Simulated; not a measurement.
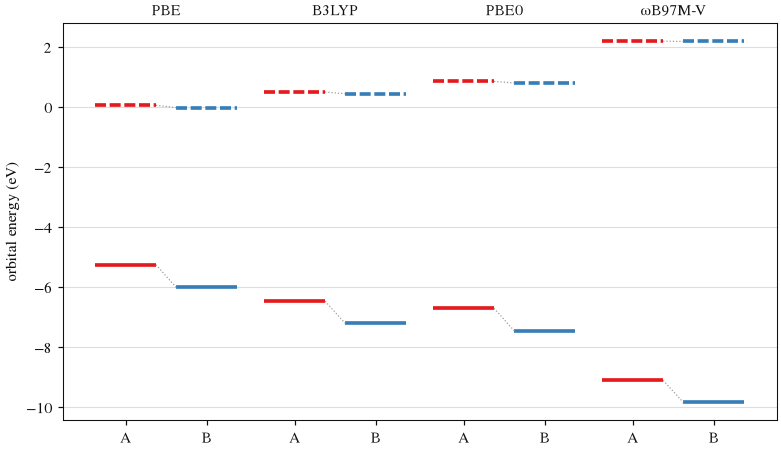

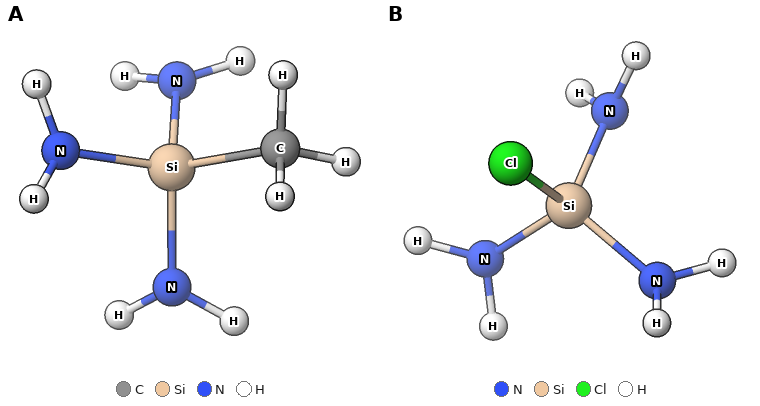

One change: A, CH₉N₃Si (SMILES C[Si](N)(N)N), becomes B, SiN₃H₆Cl (SMILES N[Si](N)(N)Cl). CH₃ on Si is replaced by Cl. HOMO (solid) and LUMO (dashed) computed in def2-TZVPP at PBE0-D4/def2-TZVP geometries, both minima by their frequencies, gas phase. Empty levels above zero depend strongly on the basis.

What does the change do to HOMO and LUMO?

PBE: the HOMO falls by 0.75 eV, the LUMO falls by 0.08 eV, and the separation goes from 5.32 to 5.99 eV. B3LYP: the HOMO falls by 0.74 eV, the LUMO falls by 0.05 eV, and the separation goes from 6.96 to 7.65 eV. PBE0: the HOMO falls by 0.76 eV, the LUMO falls by 0.05 eV, and the separation goes from 7.56 to 8.26 eV. ωB97M-V: the HOMO falls by 0.73 eV, the LUMO hardly moves, and the separation goes from 11.30 to 12.02 eV.

Do the functionals agree on the effect?

They agree on the direction for both levels; the HOMO shift lies between −0.76 and −0.73 eV and the LUMO shift between −0.08 and −0.01 eV, while the separations themselves differ by up to 6.0 eV between functionals.
